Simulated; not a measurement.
Below: the electronic bands of armchair WS2 nanoribbon (N = 5, bare edges).

Method: DFT PBEsol, plane waves, PAW; bands of a perfect wire at the PBE geometry. Run with cutoff 420 eV, 1×1×11 k-mesh, Fermi-Dirac occupations, smearing width 0.05 eV. Spin-orbit coupling is left out.

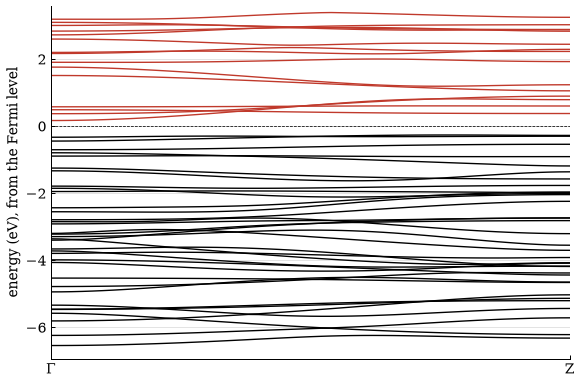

Electronic bands along the path; lines of filled and empty bands in two colours.

What does this show?

The path shows an indirect gap of 0.43 eV (valence top between Γ and Z, conduction bottom at Γ). The least direct gap is 0.50 eV. The 130 valence electrons fill 65 bands exactly, which allows a gap.

The electronic bands at the labelled points (eV, zero at the Fermi level):

```tsv
point	band 62	band 63	band 64	band 65	band 66	band 67	band 68	band 69
Γ	-0.79	-0.70	-0.44	-0.33	0.17	0.37	0.49	0.58
Z	-0.91	-0.54	-0.30	-0.28	0.38	0.60	0.79	0.90
```

Run time: 30 s on 8 threads of Arm Neoverse V1, shared host (SCF and bands, PBEsol, WS2, 15 atoms, k-mesh 1×1×11, cutoff 420 eV).

[Logs are printed without paths, hosts, clocks, repeated set-up lines and the standing remarks that a program may print on its own settings, such as how far it seeks lower states.]

[Hosts, paths, dates, database ids (printed as entryN), source tags and the programs' standing remarks are cut or masked in the printed files.]
